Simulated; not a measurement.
**Strength of the C–H bond: C2H3ClGe → GeH2(CC)Cl + H**

Species: C2H3ClGe `C#[C][GeH2][Cl]`, singlet; GeH2(CC)Cl, doublet; H atom, doublet. 

Shapes, held fixed at every level: PBE0-D4/def2-TZVP. Programs: an electronic-structure code. The zero-point and thermal change to 298 K, harmonic and unscaled (PBE0-D4/def2-TZVP), is -24.2 kJ/mol.

```json
{"level": "HF/def2-SVP", "kind": "Hartree–Fock", "ΔH(298 K) (kJ/mol)": "+418.7", "core time (sum over the molecules)": "–"}
{"level": "HF/def2-TZVPP", "kind": "Hartree–Fock", "ΔH(298 K) (kJ/mol)": "+423.1", "core time (sum over the molecules)": "–"}
{"level": "r2SCAN-D4/def2-TZVPP", "kind": "meta-GGA", "ΔH(298 K) (kJ/mol)": "+537.6", "core time (sum over the molecules)": "44 s"}
{"level": "B3LYP-D4/def2-TZVPP", "kind": "global hybrid", "ΔH(298 K) (kJ/mol)": "+557.1", "core time (sum over the molecules)": "44 s"}
{"level": "BHLYP-D4/def2-TZVPP", "kind": "global hybrid", "ΔH(298 K) (kJ/mol)": "+554.1", "core time (sum over the molecules)": "51 s"}
{"level": "PBE0-D4/def2-TZVPP", "kind": "global hybrid", "ΔH(298 K) (kJ/mol)": "+545.9", "core time (sum over the molecules)": "35 s"}
{"level": "B2PLYP/def2-TZVPP", "kind": "double hybrid", "ΔH(298 K) (kJ/mol)": "+556.7", "core time (sum over the molecules)": "79 s"}
```

B2PLYP/def2-TZVPP gives ΔH(298 K) = +556.7 kJ/mol; the levels span +418.7 to +557.1. The median of the levels is +545.9. Hartree–Fock misses the correlation of the pair that is broken and comes out low. No measured value is set beside it here. Spin contamination: GeH2(CC)Cl (⟨S²⟩ up to 1.16). Open shells run unrestricted unless RO is named. Relativity is left out for Ge unless named. Correlated rows may include outer-core shells of Ge, which these sets cover unevenly. Core time is wall time times threads, on shared x86 and Arm servers, and rough.

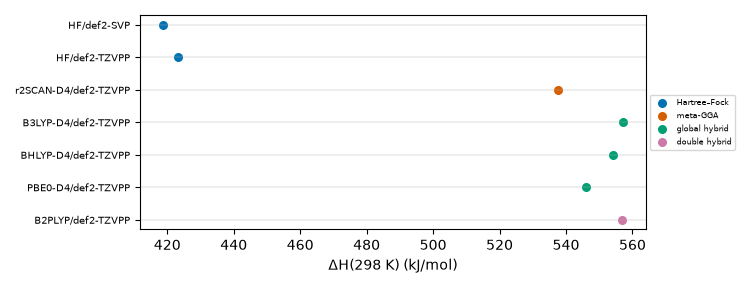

The values of the table, level by level.

Time and hardware: 23 timed runs behind this (inputs of 6 to 11 atoms) took 1.4 s to 7 min of wall time each (median 6.5 s), on 2 to 4 threads of Arm Neoverse V1 or Intel Xeon Platinum 8488C (where recorded). Among them: PBE0-D4/def2-TZVPP single point (3 runs, 6 to 11 atoms), 1.4 to 8 s each; B3LYP-D4/def2-TZVPP single point (3 runs, 6 to 11 atoms), 2 to 10 s each; r2SCAN-D4/def2-TZVPP single point (3 runs, 6 to 11 atoms), 1.9 to 10 s each; PBE0-D4/def2-TZVP vibrational analysis (2 runs, 6 to 7 atoms), 50 to 96 s each. Each time covers all that its run computed. Some hosts were shared with other jobs. The program was a development build.
